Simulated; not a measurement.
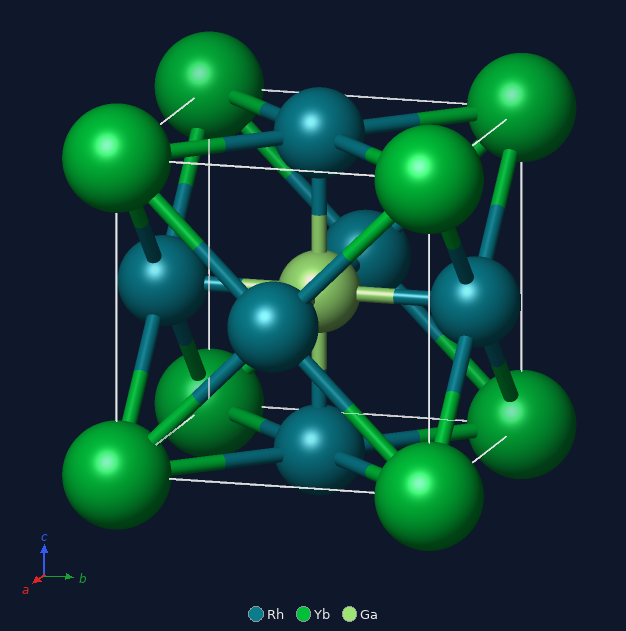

The figure gives a ball-and-stick picture of the atoms, viewed slightly off an axis. The conventional unit cell is outlined; an atom on or near a face, edge or corner is repeated at each equivalent position. Cell: a = 4.21 Å, b = 4.21 Å, c = 4.21 Å, α = 90.00°, β = 90.00°, γ = 90.00°.

The picture shows a generated cell, made by putting these elements into a known structure type (the compound may or may not exist in this form); the geometry isn't optimised. A calculation with the program used it as input.

Q: Describe the arrangement of the atoms.

A: The structure is one of YbGaRh3. Its lattice is primitive cubic, its space group Pm-3m (No. 221). With Z = 1, the cell contains 1 Yb, 1 Ga, 3 Rh. Rh is linked to four Yb and two Ga in a distorted octahedral arrangement (about 3.0 Å to Yb, 2.1 Å to Ga). Yb bonds to twelve Rh in a cuboctahedral arrangement at about 3.0 Å. Ga bonds to six Rh in an octahedral arrangement at about 2.1 Å. Not all metal-metal contacts are counted. The bonds build a three-dimensional framework.

The calculation used DFT, PAW plane waves, HSE06, with a basis cut at 420 eV, 4×4×4 k-mesh, Fermi-Dirac smearing of 0.14 eV, collinear spins.

Q: Which atoms carry magnetic moments in this run, and how do they order?

A: The state reached is ferromagnetic. Sizes: Yb 0.3 μB and Rh 0.4 μB; net moment 1.5 μB in the run's cell of 5 atoms.

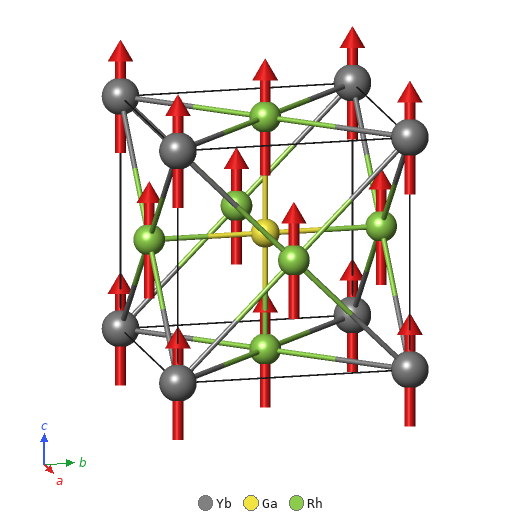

Site moments above 0.25 μB as arrows, small induced ones on non-metal atoms left out (red along the largest or up, blue against, purple across). The run's cell of 5 atoms is drawn.

Q: Predict the gap.

A: A metal: bands cross the Fermi level.

Q: Give the Bader charge of each element.

A: Yb +1.45 e; Ga +0.63 e; Rh -0.69 e.

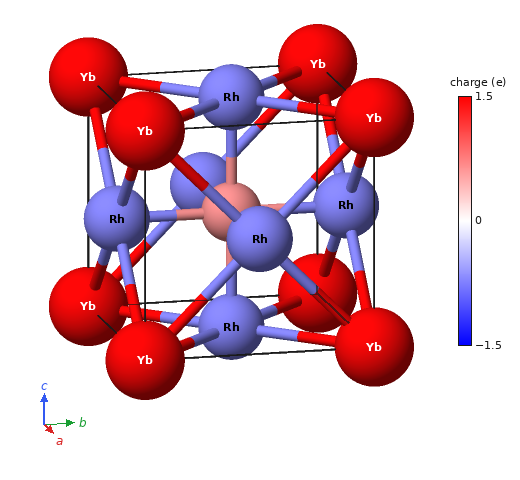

The atoms coloured by those charges. The run's cell of 5 atoms is drawn.

Q: Is this an equilibrium geometry for the method given?

A: No. All forces vanish to within 0.01 eV/Å. The pressure is 50.9 GPa, so the cell would expand.

The run behind this (5 atoms in its input) took 3.7 min of wall time on 2 threads of Arm Neoverse V2, with a peak memory of 1.6 GiB. Command: `dft run input.yaml --threads 2 --pin off --max-ram 5120MiB --backend cpu --events-out ev --progress --plain --runs-dir out`. The host was shared, so the time is rough. The program was a development build.
